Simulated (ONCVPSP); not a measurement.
# Yb: pseudopotential generation

Ytterbium (Yb, Z = 70), core [Kr] 4d10, reference valence 4f14 5s2 5p6 6s2, valence charge 24. Level asked for: ONCV potential, PBE, scalar-relativistic, made with ONCVPSP 4.0.1.

### Input file
```
# ATOM AND REFERENCE CONFIGURATION
# atsym  z   nc   nv     iexc    psfile
  Yb 70.00    9    4        4      upf
#
#   n    l    f
    1    0    2.00
    2    0    2.00
    2    1    6.00
    3    0    2.00
    3    1    6.00
    3    2   10.00
    4    0    2.00
    4    1    6.00
    4    2   10.00
    4    3   14.00
    5    0    2.00
    5    1    6.00
    6    0    2.00
#
# PSEUDOPOTENTIAL AND OPTIMIZATION
# lmax
    3
#
#   l,   rc,      ep,       ncon, nbas, qcut
    0    2.05    0.00    4    8    6.20
    1    2.00    0.00    3    8    8.20
    2    1.75    0.20    3    7    5.10
    3    0.95    0.00    3    8   19.70
#
# LOCAL POTENTIAL
# lloc, lpopt,  rc(5),   dvloc0
    4    1    0.70    0.00
#
# VANDERBILT-KLEINMAN-BYLANDER PROJECTORs
# l, nproj, debl
    0    2    1.60
    1    2    1.70
    2    1    1.60
    3    2    3.50
#
# MODEL CORE CHARGE
# icmod, fcfact, rcfact
    0    0.00    0.00
#
# LOG DERIVATIVE ANALYSIS
# epsh1, epsh2, depsh
   -4.00    5.00    0.02
#
# OUTPUT GRID
# rlmax, drl
    6.00    0.01
#
# TEST CONFIGURATIONS
# ncnf
    4
# nvcnf
#   n    l    f
    4
    4    3   14.00
    5    0    2.00
    5    1    6.00
    6    0    1.00
#
    4
    4    3   14.00
    5    0    2.00
    5    1    6.00
    6    0    0.00
#
    4
    4    3   13.00
    5    0    2.00
    5    1    6.00
    6    0    0.00
#
    4
    4    3   14.00
    5    0    2.00
    5    1    5.00
    6    0    2.00
#
```

Hardware: 1 CPU thread, shared host.

Run as:
```bash
oncvpsp.x < Yb.dat > Yb.out
```

### Log (extracts)
```
ONCVPSP  (Optimized Norm-Conservinng Vanderbilt PSeudopotential)
scalar-relativistic version 4.0.1

ONCVPSP  (Optimized Norm-Conservinng Vanderbilt PSeudopotential)
scalar-relativistic version 4.0.1 03/01/2019

While it is not required under the terms of the GNU GPL, it is
suggested that you cite D. R. Hamann, Phys. Rev. B 88, 085117 (2013)
in any publication utilizing these pseudopotentials.

sratom123: lschfb convergence ERROR n,l,iter=   4   3   2
```

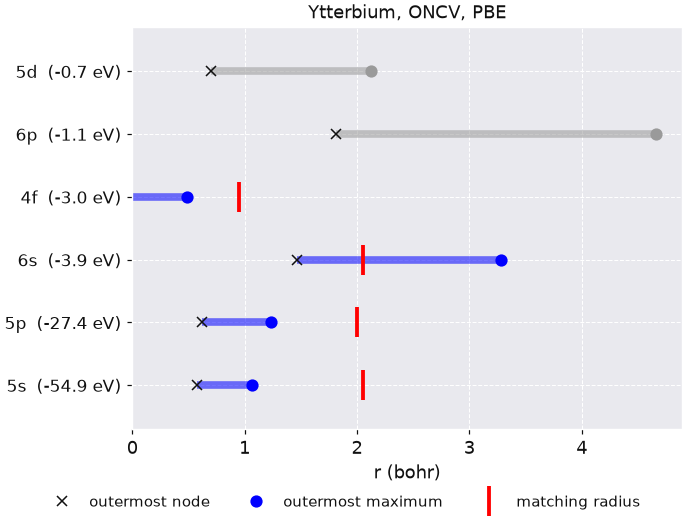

Outer shells of the all-electron reference atom: each bar runs from the outermost node (or the nucleus) to the outermost maximum of u(r); the tick is the radius chosen for the pseudo-wave. Shells without a tick have no pseudo-wave of their own. Levels, nodes and maxima are from ld1.x, scalar-relativistic.

- Radii against the shells: 5s: 2.05 bohr, outside the maximum; 5p: 2.00 bohr, outside the maximum; 6s: 2.05 bohr, between node and maximum; 4f: 0.95 bohr, outside the maximum.

### What the run reported

| quantity | value |
| --- | --- |
| outcome | refused by the program |

### Diagnosis

The generator stopped with the message “sratom123: lschfb convergence ERROR n,l,iter= 4 3 2”. In words: the all-electron bound-state solver failed for one shell.

The ONCVPSP run behind this lasted 0.04 s of wall time on one thread (processor not recorded).
